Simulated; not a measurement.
## Run report: HfH$_{2}$Cl$_{4}$, molecular dynamics (part 1 of 5)

- system: HfH$_{2}$Cl$_{4}$
- method: RKS BHLYP/def2-SVP

It belongs to a series of runs on one base structure; here: dynamics from the highest image of the converged band.

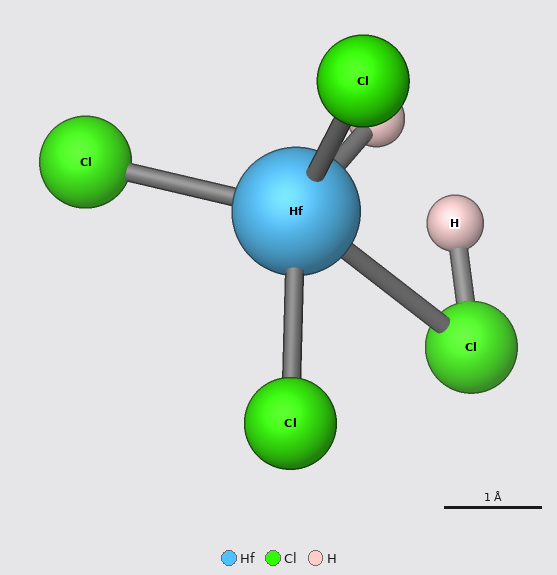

Fig. 1: The starting structure (ball-and-stick view, seen at a tilt). Sticks mark near contacts.

Input
```yaml
crystal:
  periodic: [false, false, false]
  atoms:
    - { symbol: Hf, position_ang: [-0.444737, -9.0e-06, -0.206805] }
    - { symbol: Cl, position_ang: [0.009065, -3.8e-05, 2.647747] }
    - { symbol: Cl, position_ang: [1.922463, -1.3e-05, -0.057683] }
    - { symbol: Cl, position_ang: [-1.007721, 1.907219, -1.413927] }
    - { symbol: Cl, position_ang: [-1.007738, -1.907263, -1.413879] }
    - { symbol: H, position_ang: [-1.943063, 1.1e-05, 0.92558] }
    - { symbol: H, position_ang: [-1.259569, 9.3e-05, 2.25967] }
basis:
  gaussian: { orbitals: def2-SVP }
hamiltonian:
  xc: { name: BHLYP }
md:
  timestep: 0.5
  n_steps: 200
  ensemble: nve
  temperature: 100.0
  initial_velocities: maxwell_boltzmann
  seed: 4819
```

Launch command:
```bash
dft run input.yaml --threads 4 --pin off --max-ram 5120MiB --backend cpu --events-out ev --progress --plain --runs-dir out
```

The program's output
```
Engine: dft, aarch64-unknown-linux-gnu
Functional definition: BHLYP
  parameter a = 0.5
  exchange = (1 - a)*b88_x + a*exact_x
  correlation = lyp_c
1142 factors; integrals over basis functions are off by at most 3.9e-4 eV
mean field evaluation 1: about -51415.5283 eV, gradient 2.5e1 eV
mean field evaluation 2: about -51413.6892 eV, gradient 3.8e1 eV
mean field evaluation 4: about -51417.4350 eV, gradient 8.0e-1 eV
mean field evaluation 8: about -51417.5229 eV, gradient 7.2e-2 eV
mean field evaluation 16: about -51417.5229 eV, gradient 2.1e-5 eV
mean field -51417.52291296 eV, -1889.5591150025 hartree, gradient 2.1e-5 eV, S^2 0.000000; 0 other end points of the search recorded, 0 dependent functions left out
the calculation of the forces begins
reference -51417.52313460 eV, -1889.5591231476 hartree; 41, 41 occupied and 73, 73 virtual orbitals, 1142 factors
md step     0: t =     0.00 fs  T =   100.0 K  F+E_penalty+E_count = -51417.52291296 eV  E_kin = 0.064630 eV  conserved = -51417.45828296 eV  (28 SCF iters)
these checks for a lower state are left out or cut short: starts, cluster_reference, orbital_swaps, neighbouring_geometries, increment
1142 factors; integrals over basis functions are off by at most 3.9e-4 eV
mean field -51417.52252742 eV, -1889.5591008341 hartree, gradient 1.4e-5 eV, S^2 0.000000; 0 other end points of the search recorded, 0 dependent functions left out
the calculation of the forces begins
reference -51417.52274907 eV, -1889.5591089797 hartree; 41, 41 occupied and 73, 73 virtual orbitals, 1142 factors
md step     1: t =     0.50 fs  T =    99.4 K  F+E_penalty+E_count = -51417.52252742 eV  E_kin = 0.064247 eV  conserved = -51417.45828038 eV  (33 SCF iters)
[... from here on the SCF iterations and repeated set-up lines of each step are left out, up to the last step ...]
md step     2: t =     1.00 fs  T =    97.7 K  F+E_penalty+E_count = -51417.52140955 eV  E_kin = 0.063135 eV  conserved = -51417.45827443 eV  (33 SCF iters)
md step     3: t =     1.50 fs  T =    95.0 K  F+E_penalty+E_count = -51417.51964660 eV  E_kin = 0.061380 eV  conserved = -51417.45826673 eV  (33 SCF iters)
md step     4: t =     2.00 fs  T =    91.5 K  F+E_penalty+E_count = -51417.51736263 eV  E_kin = 0.059106 eV  conserved = -51417.45825712 eV  (33 SCF iters)
md step     5: t =     2.50 fs  T =    87.4 K  F+E_penalty+E_count = -51417.51470942 eV  E_kin = 0.056463 eV  conserved = -51417.45824652 eV  (33 SCF iters)
md step     6: t =     3.00 fs  T =    83.0 K  F+E_penalty+E_count = -51417.51185286 eV  E_kin = 0.053617 eV  conserved = -51417.45823605 eV  (33 SCF iters)
md step     7: t =     3.50 fs  T =    78.5 K  F+E_penalty+E_count = -51417.50896020 eV  E_kin = 0.050734 eV  conserved = -51417.45822616 eV  (33 SCF iters)
md step     8: t =     4.00 fs  T =    74.2 K  F+E_penalty+E_count = -51417.50618977 eV  E_kin = 0.047972 eV  conserved = -51417.45821747 eV  (33 SCF iters)
md step     9: t =     4.50 fs  T =    70.4 K  F+E_penalty+E_count = -51417.50368118 eV  E_kin = 0.045471 eV  conserved = -51417.45821045 eV  (33 SCF iters)
md step    10: t =     5.00 fs  T =    67.1 K  F+E_penalty+E_count = -51417.50154757 eV  E_kin = 0.043342 eV  conserved = -51417.45820546 eV  (33 SCF iters)
md step    11: t =     5.50 fs  T =    64.5 K  F+E_penalty+E_count = -51417.49986955 eV  E_kin = 0.041667 eV  conserved = -51417.45820275 eV  (33 SCF iters)
md step    12: t =     6.00 fs  T =    62.6 K  F+E_penalty+E_count = -51417.49869115 eV  E_kin = 0.040489 eV  conserved = -51417.45820245 eV  (32 SCF iters)
md step    13: t =     6.50 fs  T =    61.6 K  F+E_penalty+E_count = -51417.49801776 eV  E_kin = 0.039813 eV  conserved = -51417.45820456 eV  (33 SCF iters)
md step    14: t =     7.00 fs  T =    61.3 K  F+E_penalty+E_count = -51417.49781612 eV  E_kin = 0.039607 eV  conserved = -51417.45820896 eV  (33 SCF iters)
md step    15: t =     7.50 fs  T =    61.6 K  F+E_penalty+E_count = -51417.49801651 eV  E_kin = 0.039801 eV  conserved = -51417.45821538 eV  (32 SCF iters)
md step    16: t =     8.00 fs  T =    62.3 K  F+E_penalty+E_count = -51417.49851712 eV  E_kin = 0.040294 eV  conserved = -51417.45822342 eV  (32 SCF iters)
md step    17: t =     8.50 fs  T =    63.4 K  F+E_penalty+E_count = -51417.49919074 eV  E_kin = 0.040958 eV  conserved = -51417.45823254 eV  (29 SCF iters)
md step    18: t =     9.00 fs  T =    64.4 K  F+E_penalty+E_count = -51417.49989359 eV  E_kin = 0.041652 eV  conserved = -51417.45824208 eV  (33 SCF iters)
md step    19: t =     9.50 fs  T =    65.3 K  F+E_penalty+E_count = -51417.50047623 eV  E_kin = 0.042225 eV  conserved = -51417.45825130 eV  (33 SCF iters)
md step    20: t =    10.00 fs  T =    65.8 K  F+E_penalty+E_count = -51417.50079551 eV  E_kin = 0.042536 eV  conserved = -51417.45825902 eV  (32 SCF iters)
md step    21: t =    10.50 fs  T =    65.7 K  F+E_penalty+E_count = -51417.50072912 eV  E_kin = 0.042464 eV  conserved = -51417.45826500 eV  (33 SCF iters)
md step    22: t =    11.00 fs  T =    64.9 K  F+E_penalty+E_count = -51417.50018725 eV  E_kin = 0.041919 eV  conserved = -51417.45826857 eV  (33 SCF iters)
md step    23: t =    11.50 fs  T =    63.2 K  F+E_penalty+E_count = -51417.49912386 eV  E_kin = 0.040855 eV  conserved = -51417.45826845 eV  (33 SCF iters)
md step    24: t =    12.00 fs  T =    60.8 K  F+E_penalty+E_count = -51417.49754710 eV  E_kin = 0.039282 eV  conserved = -51417.45826472 eV  (33 SCF iters)
md step    25: t =    12.50 fs  T =    57.7 K  F+E_penalty+E_count = -51417.49552213 eV  E_kin = 0.037265 eV  conserved = -51417.45825743 eV  (33 SCF iters)
md step    26: t =    13.00 fs  T =    54.0 K  F+E_penalty+E_count = -51417.49316972 eV  E_kin = 0.034923 eV  conserved = -51417.45824710 eV  (33 SCF iters)
md step    27: t =    13.50 fs  T =    50.2 K  F+E_penalty+E_count = -51417.49065801 eV  E_kin = 0.032423 eV  conserved = -51417.45823466 eV  (33 SCF iters)
md step    28: t =    14.00 fs  T =    46.4 K  F+E_penalty+E_count = -51417.48818762 eV  E_kin = 0.029966 eV  conserved = -51417.45822135 eV  (33 SCF iters)
md step    29: t =    14.50 fs  T =    43.0 K  F+E_penalty+E_count = -51417.48597159 eV  E_kin = 0.027763 eV  conserved = -51417.45820872 eV  (33 SCF iters)
md step    30: t =    15.00 fs  T =    40.2 K  F+E_penalty+E_count = -51417.48421167 eV  E_kin = 0.026013 eV  conserved = -51417.45819822 eV  (33 SCF iters)
md step    31: t =    15.50 fs  T =    38.5 K  F+E_penalty+E_count = -51417.48307513 eV  E_kin = 0.024884 eV  conserved = -51417.45819135 eV  (33 SCF iters)
md step    32: t =    16.00 fs  T =    37.9 K  F+E_penalty+E_count = -51417.48267351 eV  E_kin = 0.024485 eV  conserved = -51417.45818866 eV  (26 SCF iters)
md step    33: t =    16.50 fs  T =    38.5 K  F+E_penalty+E_count = -51417.48304965 eV  E_kin = 0.024859 eV  conserved = -51417.45819065 eV  (26 SCF iters)
md step    34: t =    17.00 fs  T =    40.2 K  F+E_penalty+E_count = -51417.48417173 eV  E_kin = 0.025975 eV  conserved = -51417.45819714 eV  (33 SCF iters)
md step    35: t =    17.50 fs  T =    42.9 K  F+E_penalty+E_count = -51417.48593715 eV  E_kin = 0.027730 eV  conserved = -51417.45820728 eV  (32 SCF iters)
md step    36: t =    18.00 fs  T =    46.4 K  F+E_penalty+E_count = -51417.48818517 eV  E_kin = 0.029965 eV  conserved = -51417.45821986 eV  (28 SCF iters)
md step    37: t =    18.50 fs  T =    50.3 K  F+E_penalty+E_count = -51417.49071586 eV  E_kin = 0.032482 eV  conserved = -51417.45823344 eV  (33 SCF iters)
md step    38: t =    19.00 fs  T =    54.3 K  F+E_penalty+E_count = -51417.49331223 eV  E_kin = 0.035066 eV  conserved = -51417.45824655 eV  (33 SCF iters)
md step    39: t =    19.50 fs  T =    58.0 K  F+E_penalty+E_count = -51417.49576283 eV  E_kin = 0.037505 eV  conserved = -51417.45825806 eV  (33 SCF iters)
md step    40: t =    20.00 fs  T =    61.3 K  F+E_penalty+E_count = -51417.49788098 eV  E_kin = 0.039614 eV  conserved = -51417.45826697 eV  (33 SCF iters)
md step    41: t =    20.50 fs  T =    63.8 K  F+E_penalty+E_count = -51417.49951980 eV  E_kin = 0.041247 eV  conserved = -51417.45827271 eV  (33 SCF iters)
md step    42: t =    21.00 fs  T =    65.5 K  F+E_penalty+E_count = -51417.50058139 eV  E_kin = 0.042306 eV  conserved = -51417.45827517 eV  (33 SCF iters)
md step    43: t =    21.50 fs  T =    66.1 K  F+E_penalty+E_count = -51417.50101957 eV  E_kin = 0.042745 eV  conserved = -51417.45827415 eV  (33 SCF iters)
md step    44: t =    22.00 fs  T =    65.9 K  F+E_penalty+E_count = -51417.50083980 eV  E_kin = 0.042569 eV  conserved = -51417.45827093 eV  (33 SCF iters)
md step    45: t =    22.50 fs  T =    64.7 K  F+E_penalty+E_count = -51417.50009063 eV  E_kin = 0.041825 eV  conserved = -51417.45826515 eV  (33 SCF iters)
md step    46: t =    23.00 fs  T =    62.8 K  F+E_penalty+E_count = -51417.49885847 eV  E_kin = 0.040601 eV  conserved = -51417.45825772 eV  (33 SCF iters)
md step    47: t =    23.50 fs  T =    60.4 K  F+E_penalty+E_count = -51417.49725656 eV  E_kin = 0.039007 eV  conserved = -51417.45824924 eV  (33 SCF iters)
md step    48: t =    24.00 fs  T =    57.5 K  F+E_penalty+E_count = -51417.49541545 eV  E_kin = 0.037175 eV  conserved = -51417.45824034 eV  (32 SCF iters)
md step    49: t =    24.50 fs  T =    54.5 K  F+E_penalty+E_count = -51417.49347350 eV  E_kin = 0.035242 eV  conserved = -51417.45823155 eV  (32 SCF iters)
md step    50: t =    25.00 fs  T =    51.6 K  F+E_penalty+E_count = -51417.49156825 eV  E_kin = 0.033345 eV  conserved = -51417.45822332 eV  (32 SCF iters)
md step    51: t =    25.50 fs  T =    48.9 K  F+E_penalty+E_count = -51417.48982926 eV  E_kin = 0.031613 eV  conserved = -51417.45821624 eV  (33 SCF iters)
md step    52: t =    26.00 fs  T =    46.7 K  F+E_penalty+E_count = -51417.48837113 eV  E_kin = 0.030161 eV  conserved = -51417.45821017 eV  (32 SCF iters)
md step    53: t =    26.50 fs  T =    45.0 K  F+E_penalty+E_count = -51417.48728987 eV  E_kin = 0.029084 eV  conserved = -51417.45820554 eV  (32 SCF iters)
md step    54: t =    27.00 fs  T =    44.0 K  F+E_penalty+E_count = -51417.48665843 eV  E_kin = 0.028456 eV  conserved = -51417.45820251 eV  (28 SCF iters)
md step    55: t =    27.50 fs  T =    43.8 K  F+E_penalty+E_count = -51417.48652462 eV  E_kin = 0.028323 eV  conserved = -51417.45820125 eV  (27 SCF iters)
md step    56: t =    28.00 fs  T =    44.4 K  F+E_penalty+E_count = -51417.48690947 eV  E_kin = 0.028708 eV  conserved = -51417.45820154 eV  (27 SCF iters)
md step    57: t =    28.50 fs  T =    45.8 K  F+E_penalty+E_count = -51417.48780788 eV  E_kin = 0.029604 eV  conserved = -51417.45820344 eV  (33 SCF iters)
md step    58: t =    29.00 fs  T =    47.9 K  F+E_penalty+E_count = -51417.48918930 eV  E_kin = 0.030983 eV  conserved = -51417.45820679 eV  (32 SCF iters)
md step    59: t =    29.50 fs  T =    50.7 K  F+E_penalty+E_count = -51417.49100019 eV  E_kin = 0.032789 eV  conserved = -51417.45821140 eV  (33 SCF iters)
md step    60: t =    30.00 fs  T =    54.1 K  F+E_penalty+E_count = -51417.49316750 eV  E_kin = 0.034951 eV  conserved = -51417.45821693 eV  (33 SCF iters)
md step    61: t =    30.50 fs  T =    57.8 K  F+E_penalty+E_count = -51417.49560338 eV  E_kin = 0.037380 eV  conserved = -51417.45822314 eV  (33 SCF iters)
md step    62: t =    31.00 fs  T =    61.9 K  F+E_penalty+E_count = -51417.49821047 eV  E_kin = 0.039981 eV  conserved = -51417.45822957 eV  (33 SCF iters)
md step    63: t =    31.50 fs  T =    66.0 K  F+E_penalty+E_count = -51417.50088834 eV  E_kin = 0.042653 eV  conserved = -51417.45823582 eV  (33 SCF iters)
md step    64: t =    32.00 fs  T =    70.1 K  F+E_penalty+E_count = -51417.50353999 eV  E_kin = 0.045299 eV  conserved = -51417.45824147 eV  (33 SCF iters)
md step    65: t =    32.50 fs  T =    74.0 K  F+E_penalty+E_count = -51417.50607813 eV  E_kin = 0.047832 eV  conserved = -51417.45824590 eV  (33 SCF iters)
md step    66: t =    33.00 fs  T =    77.6 K  F+E_penalty+E_count = -51417.50843209 eV  E_kin = 0.050183 eV  conserved = -51417.45824929 eV  (33 SCF iters)
md step    67: t =    33.50 fs  T =    80.9 K  F+E_penalty+E_count = -51417.51055112 eV  E_kin = 0.052300 eV  conserved = -51417.45825120 eV  (33 SCF iters)
md step    68: t =    34.00 fs  T =    83.8 K  F+E_penalty+E_count = -51417.51240848 eV  E_kin = 0.054157 eV  conserved = -51417.45825154 eV  (33 SCF iters)
md step    69: t =    34.50 fs  T =    86.3 K  F+E_penalty+E_count = -51417.51400192 eV  E_kin = 0.055752 eV  conserved = -51417.45825012 eV  (33 SCF iters)
md step    70: t =    35.00 fs  T =    88.4 K  F+E_penalty+E_count = -51417.51535351 eV  E_kin = 0.057106 eV  conserved = -51417.45824770 eV  (33 SCF iters)
md step    71: t =    35.50 fs  T =    90.1 K  F+E_penalty+E_count = -51417.51650448 eV  E_kin = 0.058260 eV  conserved = -51417.45824436 eV  (33 SCF iters)
md step    72: t =    36.00 fs  T =    91.7 K  F+E_penalty+E_count = -51417.51751116 eV  E_kin = 0.059270 eV  conserved = -51417.45824087 eV  (28 SCF iters)
md step    73: t =    36.50 fs  T =    93.1 K  F+E_penalty+E_count = -51417.51843657 eV  E_kin = 0.060200 eV  conserved = -51417.45823701 eV  (33 SCF iters)
md step    74: t =    37.00 fs  T =    94.6 K  F+E_penalty+E_count = -51417.51934534 eV  E_kin = 0.061112 eV  conserved = -51417.45823356 eV  (33 SCF iters)
md step    75: t =    37.50 fs  T =    96.0 K  F+E_penalty+E_count = -51417.52029568 eV  E_kin = 0.062065 eV  conserved = -51417.45823080 eV  (33 SCF iters)
md step    76: t =    38.00 fs  T =    97.6 K  F+E_penalty+E_count = -51417.52133475 eV  E_kin = 0.063106 eV  conserved = -51417.45822895 eV  (33 SCF iters)
md step    77: t =    38.50 fs  T =    99.4 K  F+E_penalty+E_count = -51417.52249566 eV  E_kin = 0.064268 eV  conserved = -51417.45822803 eV  (33 SCF iters)
md step    78: t =    39.00 fs  T =   101.5 K  F+E_penalty+E_count = -51417.52379738 eV  E_kin = 0.065569 eV  conserved = -51417.45822789 eV  (33 SCF iters)
md step    79: t =    39.50 fs  T =   103.7 K  F+E_penalty+E_count = -51417.52524710 eV  E_kin = 0.067019 eV  conserved = -51417.45822816 eV  (33 SCF iters)
md step    80: t =    40.00 fs  T =   106.2 K  F+E_penalty+E_count = -51417.52684495 eV  E_kin = 0.068617 eV  conserved = -51417.45822814 eV  (33 SCF iters)
md step    81: t =    40.50 fs  T =   108.9 K  F+E_penalty+E_count = -51417.52859165 eV  E_kin = 0.070364 eV  conserved = -51417.45822800 eV  (33 SCF iters)
md step    82: t =    41.00 fs  T =   111.8 K  F+E_penalty+E_count = -51417.53049410 eV  E_kin = 0.072267 eV  conserved = -51417.45822715 eV  (33 SCF iters)
md step    83: t =    41.50 fs  T =   115.0 K  F+E_penalty+E_count = -51417.53257303 eV  E_kin = 0.074348 eV  conserved = -51417.45822464 eV  (33 SCF iters)
md step    84: t =    42.00 fs  T =   118.6 K  F+E_penalty+E_count = -51417.53487038 eV  E_kin = 0.076650 eV  conserved = -51417.45822044 eV  (33 SCF iters)
md step    85: t =    42.50 fs  T =   122.6 K  F+E_penalty+E_count = -51417.53745290 eV  E_kin = 0.079238 eV  conserved = -51417.45821441 eV  (33 SCF iters)
md step    86: t =    43.00 fs  T =   127.2 K  F+E_penalty+E_count = -51417.54041478 eV  E_kin = 0.082208 eV  conserved = -51417.45820651 eV  (33 SCF iters)
md step    87: t =    43.50 fs  T =   132.6 K  F+E_penalty+E_count = -51417.54387787 eV  E_kin = 0.085681 eV  conserved = -51417.45819689 eV  (33 SCF iters)
md step    88: t =    44.00 fs  T =   138.9 K  F+E_penalty+E_count = -51417.54798928 eV  E_kin = 0.089803 eV  conserved = -51417.45818590 eV  (33 SCF iters)
md step    89: t =    44.50 fs  T =   146.6 K  F+E_penalty+E_count = -51417.55291640 eV  E_kin = 0.094742 eV  conserved = -51417.45817420 eV  (29 SCF iters)
md step    90: t =    45.00 fs  T =   155.8 K  F+E_penalty+E_count = -51417.55883859 eV  E_kin = 0.100676 eV  conserved = -51417.45816244 eV  (33 SCF iters)
md step    91: t =    45.50 fs  T =   166.8 K  F+E_penalty+E_count = -51417.56593606 eV  E_kin = 0.107785 eV  conserved = -51417.45815155 eV  (33 SCF iters)
md step    92: t =    46.00 fs  T =   179.8 K  F+E_penalty+E_count = -51417.57437476 eV  E_kin = 0.116232 eV  conserved = -51417.45814318 eV  (33 SCF iters)
md step    93: t =    46.50 fs  T =   195.2 K  F+E_penalty+E_count = -51417.58428456 eV  E_kin = 0.126146 eV  conserved = -51417.45813892 eV  (32 SCF iters)
md step    94: t =    47.00 fs  T =   212.9 K  F+E_penalty+E_count = -51417.59573405 eV  E_kin = 0.137592 eV  conserved = -51417.45814203 eV  (32 SCF iters)
md step    95: t =    47.50 fs  T =   232.9 K  F+E_penalty+E_count = -51417.60869581 eV  E_kin = 0.150541 eV  conserved = -51417.45815478 eV  (32 SCF iters)
md step    96: t =    48.00 fs  T =   255.0 K  F+E_penalty+E_count = -51417.62301457 eV  E_kin = 0.164835 eV  conserved = -51417.45817931 eV  (32 SCF iters)
md step    97: t =    48.50 fs  T =   278.8 K  F+E_penalty+E_count = -51417.63838355 eV  E_kin = 0.180168 eV  conserved = -51417.45821571 eV  (33 SCF iters)
md step    98: t =    49.00 fs  T =   303.4 K  F+E_penalty+E_count = -51417.65435287 eV  E_kin = 0.196093 eV  conserved = -51417.45825999 eV  (33 SCF iters)
md step    99: t =    49.50 fs  T =   328.2 K  F+E_penalty+E_count = -51417.67040018 eV  E_kin = 0.212098 eV  conserved = -51417.45830232 eV  (33 SCF iters)
md step   100: t =    50.00 fs  T =   352.4 K  F+E_penalty+E_count = -51417.68608959 eV  E_kin = 0.227764 eV  conserved = -51417.45832556 eV  (33 SCF iters)
md step   101: t =    50.50 fs  T =   376.0 K  F+E_penalty+E_count = -51417.70131822 eV  E_kin = 0.243007 eV  conserved = -51417.45831124 eV  (33 SCF iters)
md step   102: t =    51.00 fs  T =   399.7 K  F+E_penalty+E_count = -51417.71656579 eV  E_kin = 0.258315 eV  conserved = -51417.45825107 eV  (33 SCF iters)
md step   103: t =    51.50 fs  T =   425.2 K  F+E_penalty+E_count = -51417.73297193 eV  E_kin = 0.274811 eV  conserved = -51417.45816119 eV  (33 SCF iters)
md step   104: t =    52.00 fs  T =   454.8 K  F+E_penalty+E_count = -51417.75204462 eV  E_kin = 0.293958 eV  conserved = -51417.45808666 eV  (33 SCF iters)
md step   105: t =    52.50 fs  T =   490.3 K  F+E_penalty+E_count = -51417.77497027 eV  E_kin = 0.316891 eV  conserved = -51417.45807903 eV  (33 SCF iters)
md step   106: t =    53.00 fs  T =   531.8 K  F+E_penalty+E_count = -51417.80184768 eV  E_kin = 0.343686 eV  conserved = -51417.45816133 eV  (33 SCF iters)
md step   107: t =    53.50 fs  T =   577.2 K  F+E_penalty+E_count = -51417.83137339 eV  E_kin = 0.373068 eV  conserved = -51417.45830522 eV  (29 SCF iters)
md step   108: t =    54.00 fs  T =   623.3 K  F+E_penalty+E_count = -51417.86129534 eV  E_kin = 0.402850 eV  conserved = -51417.45844509 eV  (33 SCF iters)
md step   109: t =    54.50 fs  T =   666.7 K  F+E_penalty+E_count = -51417.88940969 eV  E_kin = 0.430890 eV  conserved = -51417.45851976 eV  (33 SCF iters)
md step   110: t =    55.00 fs  T =   705.6 K  F+E_penalty+E_count = -51417.91450349 eV  E_kin = 0.456000 eV  conserved = -51417.45850361 eV  (33 SCF iters)
md step   111: t =    55.50 fs  T =   740.1 K  F+E_penalty+E_count = -51417.93676939 eV  E_kin = 0.478358 eV  conserved = -51417.45841106 eV  (33 SCF iters)
md step   112: t =    56.00 fs  T =   772.6 K  F+E_penalty+E_count = -51417.95760358 eV  E_kin = 0.499321 eV  conserved = -51417.45828214 eV  (33 SCF iters)
md step   113: t =    56.50 fs  T =   805.9 K  F+E_penalty+E_count = -51417.97898912 eV  E_kin = 0.520824 eV  conserved = -51417.45816551 eV  (33 SCF iters)
md step   114: t =    57.00 fs  T =   842.7 K  F+E_penalty+E_count = -51418.00272917 eV  E_kin = 0.544623 eV  conserved = -51417.45810660 eV  (33 SCF iters)
```

Timing: the BHLYP/def2-SVP dynamics run behind this (7 atoms in its input) took 6.9 min of wall time on 4 threads of Arm Neoverse V2, with a peak memory of 0.29 GiB. The host was shared, so the time is rough. The program was a development build.
